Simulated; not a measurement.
This input was run:

```
crystal:
  lattice:
    - [4.4689910889, 0.0, 0.0]
    - [-2.2344955445, 3.8702598122, 0.0]
    - [0.0, 0.0, 4.7080368192]
  atoms:
    - { symbol: Ru, position: [0.3333333333, 0.6666666667, 0.5] }
    - { symbol: Ru, position: [0.6666666667, 0.3333333333, 0.5] }
    - { symbol: Ir, position: [0.0, 0.0, 0.5] }
    - { symbol: Ir, position: [0.0, 0.0, 0.0] }
basis:
  ecutwfc: 420
kpoints:
  mp_grid: { grid: [12, 12, 10] }
  band_path:
    path:
      - [[0.0, 0.0, 0.0], [0.5, 0.0, 0.0], [0.33333333, 0.33333333, 0.0], [0.0, 0.0, 0.0], [0.0, 0.0, 0.5], [0.5, 0.0, 0.5], [0.33333333, 0.33333333, 0.5], [0.0, 0.0, 0.5]]
      - [[0.5, 0.0, 0.5], [0.5, 0.0, 0.0]]
      - [[0.33333333, 0.33333333, 0.5], [0.33333333, 0.33333333, 0.0]]
    npoints: 14
hamiltonian:
  xc: pbe
scf:
  occupations: { method: gaussian, width: 0.1 }
  n_extra_bands: 10
output:
  forces: true
  stress: true
  eigenvalues: true
  populations: true
  dos: { projected: true, de: 0.02, nscf_kmesh: { grid: [15, 15, 12] } }
  bader: true
  write_density: true
  write_potential: true
  elf: true
  volumetric_format: npy
```

Launched with:
```bash
dft run input.yaml --threads 1 --pin off --max-ram 2560MiB --backend cpu --events-out ev --progress --plain --runs-dir out
```

Predict the main features of the band structure. The path is Γ–M–K–Γ–A–L–H–A|L–M|H–K.

A metal: bands cross the Fermi level along this path. Bands cross the Fermi level on Γ–M, M–K, K–Γ, Γ–A, A–L, H–A, L–M and H–K, and not on L–H. At K the nearest levels lie 0.21 eV below and 0.26 eV above the Fermi level.

The structure is an invented one, so it need not be a known or stable phase. Spin-orbit coupling is left out, which matters for Ir.

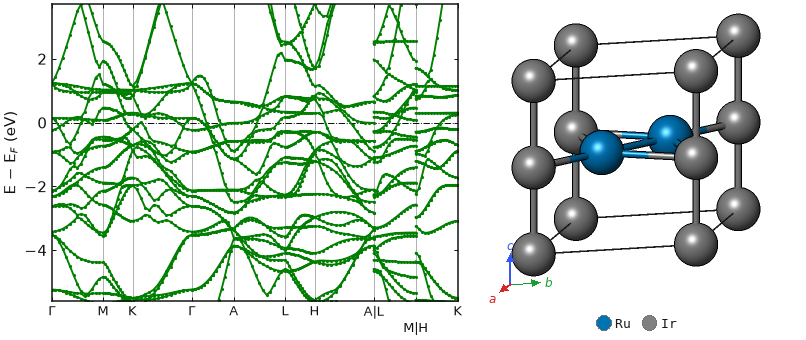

Band structure, beside the structure. Energies are counted from the Fermi level.
